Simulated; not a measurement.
## Geometry relaxation, with input and output: GeH₅SCl (part 2 of 2)

Continued. System: GeH₅SCl. Method: RHF/def2-SVP. The input holds or restrains some coordinates. It belongs to a series of runs on one base structure; here: pulled along the bonds that form and break, towards end B.

Geometry of the input (Å):
```
Ge 0.0000  0.0000  0.0000
Cl 0.0000  0.0000  2.5700
H  1.4616  0.0000  -0.5162
H  -0.7300  1.2648  -0.5162
H  -0.7300  -1.2648  -0.5162
S  -2.4199  0.0000  0.8041
H  -3.1755  -0.8728  0.0121
H  -1.4563  0.0000  2.0643
```

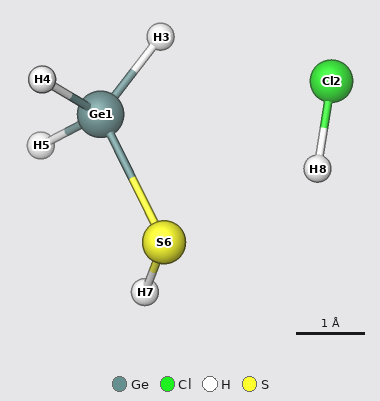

*The geometry at step 9 of the log (ball-and-stick view, seen at a tilt; atoms are numbered from 1 in the order of the input).*

Trajectory as extended XYZ, continued
```
8
Properties=species:S:1:pos:R:3:forces:R:3 step=3 energy=-79856.25026
Ge   -0.1668   -0.0023   -0.2760    0.9615  -0.2042  -0.3274
Cl    0.0027    0.0038    2.8702   -0.7766   0.0125  -0.4175
H     1.4443   -0.0016   -0.4816   -0.9960  -0.0821   1.1812
H    -0.7155    1.3065   -0.5443    0.5432   1.8431  -1.1704
H    -0.7149   -1.3076   -0.5518    0.4619  -1.8801  -1.5827
S    -2.4839    0.0637    0.4993   -0.9154   1.8760   2.0096
H    -3.1808   -0.9108    0.0025   -0.0940  -1.4881  -0.2899
H    -1.2352   -0.0243    2.3835    0.8155  -0.0771   0.5972
8
Properties=species:S:1:pos:R:3:forces:R:3 step=4 energy=-79857.05165
Ge   -0.2901   -0.0090   -0.3620    0.7979   0.0167  -0.0467
Cl    0.0427    0.0011    3.0026   -0.4424  -0.0255  -0.1172
H     1.3515   -0.0104   -0.3978   -1.2445  -0.1276   1.0729
H    -0.6702    1.3969   -0.6402    0.6834   0.9789  -1.3013
H    -0.6807   -1.3997   -0.6839    0.3492  -0.9479  -1.4914
S    -2.4973    0.1382    0.3936   -0.8119   0.9571   1.5171
H    -3.1267   -0.9571    0.0199    0.2384  -0.8687   0.0687
H    -1.1794   -0.0327    2.5696    0.4297   0.0170   0.2978
8
Properties=species:S:1:pos:R:3:forces:R:3 step=5 energy=-79857.91637
Ge   -0.3822   -0.0015   -0.3671    0.6591   0.1174  -0.5747
Cl    0.0897    0.0006    3.0348   -1.6015  -0.0714  -0.3459
H     1.2252   -0.0310   -0.2507   -1.0606  -0.1066   1.1225
H    -0.5804    1.4523   -0.8003    0.3709  -0.0975  -1.0341
H    -0.6380   -1.4292   -0.8551    0.0756   0.1747  -1.0146
S    -2.5258    0.1768    0.4346   -0.4050   0.0017   1.0526
H    -3.0517   -0.9974    0.0620    0.3829  -0.0851   0.2072
H    -1.1869   -0.0434    2.6437    1.5787   0.0670   0.5870
8
Properties=species:S:1:pos:R:3:forces:R:3 step=6 energy=-79858.55430
Ge   -0.4238    0.0108   -0.3821    0.6639   0.0924  -0.9073
Cl    0.0999   -0.0012    3.0149   -1.1089  -0.0490   0.0275
H     1.1339   -0.0465   -0.0831   -1.0035  -0.0580   0.9017
H    -0.5364    1.4507   -0.9498    0.2249  -0.5532  -0.6990
H    -0.6364   -1.4003   -0.9941    0.0503   0.5935  -0.6678
S    -2.5098    0.1739    0.4992   -0.3347  -0.2772   0.7694
H    -2.9998   -1.0126    0.0894    0.3670   0.2095   0.2322
H    -1.1777   -0.0476    2.7074    1.1410   0.0421   0.3433
8
Properties=species:S:1:pos:R:3:forces:R:3 step=7 energy=-79859.02370
Ge   -0.4427    0.0193   -0.3968    0.3854   0.0825  -1.0258
Cl    0.1260    0.0002    2.9932   -1.3211  -0.0598   0.2288
H     1.0367   -0.0563    0.0856   -0.7815  -0.0270   0.6037
H    -0.5087    1.4047   -1.0873    0.1769  -0.5113  -0.4101
H    -0.6352   -1.3371   -1.1245    0.0613   0.5372  -0.3798
S    -2.4933    0.1676    0.5532   -0.1606  -0.3005   0.5143
H    -2.9577   -1.0158    0.1114    0.2429   0.2253   0.2010
H    -1.1751   -0.0553    2.7669    1.3965   0.0537   0.2679
8
Properties=species:S:1:pos:R:3:forces:R:3 step=8 energy=-79859.26260
Ge   -0.4554    0.0326   -0.4311    0.4819   0.0676  -0.7776
Cl    0.1195    0.0663    2.9626   -1.5325  -0.3492   0.3593
H     0.9361   -0.0717    0.2574   -0.8159   0.0032   0.1173
H    -0.4452    1.3776   -1.1874    0.1258  -0.3737  -0.2210
H    -0.6157   -1.2756   -1.2322    0.0419   0.3384  -0.2326
S    -2.4911    0.2224    0.5309   -0.2656  -0.6647   0.3170
H    -2.9344   -1.0381    0.2837    0.3318   0.5767   0.1228
H    -1.1640   -0.1864    2.7181    1.6327   0.4018   0.3148
8
Properties=species:S:1:pos:R:3:forces:R:3 step=9 energy=-79859.41968
Ge   -0.4864    0.0385   -0.4445    0.2836   0.1013  -0.9640
Cl    0.1550    0.0271    2.9392   -1.5988  -0.2132   0.6811
H     0.7890   -0.0808    0.3850   -0.3348  -0.0198  -0.0752
H    -0.3959    1.3230   -1.2868    0.0017  -0.1315   0.0290
H    -0.5968   -1.2040   -1.3471   -0.0518   0.1266   0.0240
S    -2.4893    0.1981    0.5813    0.0207  -0.0403   0.1131
H    -2.8669   -1.0461    0.2901   -0.0556  -0.0729   0.0264
H    -1.1588   -0.1286    2.7845    1.7349   0.2498   0.1655
8
Properties=species:S:1:pos:R:3:forces:R:3 step=10 energy=-79859.47595
Ge   -0.4856    0.0426   -0.4513   -0.1407  -0.3419  -0.9841
Cl    0.1817    0.0966    2.9344   -1.2557   0.0372   0.7574
H     0.7037   -0.2573    0.4249    0.0438  -0.0118  -0.0523
H    -0.3170    1.3705   -1.1928   -0.0371   0.0380   0.1226
H    -0.6600   -1.0986   -1.4684    0.0625   0.0966  -0.0425
S    -2.4855    0.0877    0.5891   -0.1467   0.1269   0.1060
H    -2.8580   -1.1522    0.2612    0.0807   0.0129   0.0041
H    -1.1295    0.0378    2.8048    1.3933   0.0421   0.0889
8
Properties=species:S:1:pos:R:3:forces:R:3 step=11 energy=-79859.53921
Ge   -0.4928    0.0081   -0.4535   -0.1009  -0.3417  -1.0016
Cl    0.1916    0.2661    2.9294   -1.1932   0.0017   0.6391
H     0.6498   -0.4496    0.4325   -0.0291  -0.0188  -0.1856
H    -0.2645    1.4059   -1.0511   -0.0143  -0.1093   0.2260
H    -0.6947   -1.0076   -1.6107    0.0903   0.2384   0.1886
S    -2.4913    0.0301    0.5922   -0.1378  -0.0053   0.0152
H    -2.8400   -1.2177    0.2573    0.0567   0.0809   0.0394
H    -1.1082    0.0919    2.8059    1.3283   0.1541   0.0789
8
Properties=species:S:1:pos:R:3:forces:R:3 step=12 energy=-79859.56563
Ge   -0.5008   -0.0315   -0.4497    0.1694  -0.0753  -1.0012
Cl    0.1780    0.4608    2.9069   -1.6334  -0.3429   0.3982
H     0.6283   -0.6225    0.4014   -0.2432   0.0456  -0.2273
H    -0.2114    1.4328   -0.8867   -0.0647  -0.4679   0.2540
H    -0.7109   -0.9258   -1.7158    0.0848   0.3356   0.3813
S    -2.5029    0.0012    0.5849   -0.1426  -0.2595  -0.0238
H    -2.8340   -1.2684    0.2935    0.0644   0.2269   0.0653
H    -1.0964    0.0807    2.7673    1.7653   0.5376   0.1535
8
Properties=species:S:1:pos:R:3:forces:R:3 step=13 energy=-79859.64963
Ge   -0.5161   -0.0684   -0.4419    0.2169   0.1460  -0.8561
Cl    0.1814    0.6073    2.8657   -1.0508  -0.2484   0.3488
H     0.5654   -0.7894    0.3721   -0.2037   0.0543  -0.1770
H    -0.1651    1.4297   -0.6985   -0.1131  -0.5895   0.1687
H    -0.7080   -0.8117   -1.8048    0.0325   0.2845   0.4420
S    -2.5213   -0.0699    0.5912   -0.0576  -0.1960  -0.0993
H    -2.8365   -1.3328    0.2707    0.0116   0.1268   0.0715
H    -1.0499    0.1624    2.7474    1.1643   0.4222   0.1013
8
Properties=species:S:1:pos:R:3:forces:R:3 step=14 energy=-79859.69388
Ge   -0.5083   -0.0853   -0.4461    0.0204  -0.1018  -0.4607
Cl    0.1397    0.7652    2.8188   -1.0989  -0.4660   0.2584
H     0.4980   -0.9561    0.3056   -0.0541   0.0255  -0.0720
H    -0.0782    1.3824   -0.5246   -0.0676  -0.1462   0.0607
H    -0.7311   -0.6505   -1.8602    0.0637   0.0442   0.0730
S    -2.5196   -0.1208    0.5707   -0.1358   0.0011   0.0456
H    -2.8047   -1.4068    0.3412    0.0584   0.0300  -0.0268
H    -1.0458    0.1991    2.6965    1.2139   0.6133   0.1218
8
Properties=species:S:1:pos:R:3:forces:R:3 step=15 energy=-79859.70002
Ge   -0.5207   -0.1077   -0.4335   -0.0147  -0.0502  -0.4444
Cl    0.1821    0.7819    2.8063   -1.2628  -0.3848   0.1710
H     0.4522   -1.0493    0.2650    0.0041  -0.0225   0.0142
H    -0.0817    1.3492   -0.3854    0.0128  -0.0019   0.0034
H    -0.7123   -0.5578   -1.8875    0.0109   0.0002   0.0026
S    -2.5414   -0.1637    0.5586   -0.1028  -0.0810   0.0029
H    -2.7756   -1.4637    0.3457    0.0043   0.0555   0.0375
H    -1.0526    0.3382    2.6326    1.3482   0.4846   0.2127
```

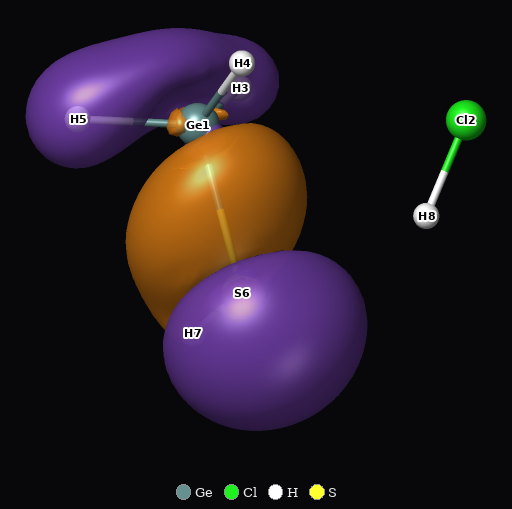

*One frontier orbital at ±0.1 Å⁻³ᐟ² (orange and purple are the two phases), seen face on.*

The HOMO−1, at −11.96 eV. Its weight (Hirshfeld) is mainly on S6 (65 %) and Ge1 (20 %).

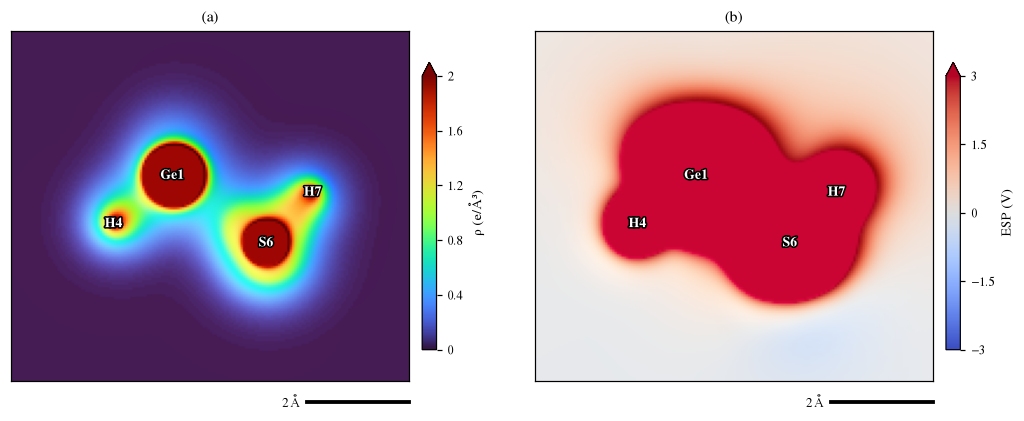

*(a) total electron density; (b) electrostatic potential on the plane of atoms H4, Ge1 and S6.*

The section cuts through Ge, H and S sites. S–H (1.34 Å): ρ at the midpoint is about 1.4 e/Å³. Ge–H (1.52 Å): ρ at the midpoint is about 1.1 e/Å³, with its minimum of 0.92 e/Å³ about 0.9 Å from Ge.

Key numbers

- outcome: converged under the restraints of the input
- total energy: −79859.7000 eV
- mean-field energy: −79859.7000 eV
- largest force (length of the vector) at the end, held atoms and coordinates included: 1.448 eV/Å
- hardware: 1 thread of Arm Neoverse V1, 24 GiB of memory available, shared host
- wall time: 35 s
- peak memory: 0.19 GiB
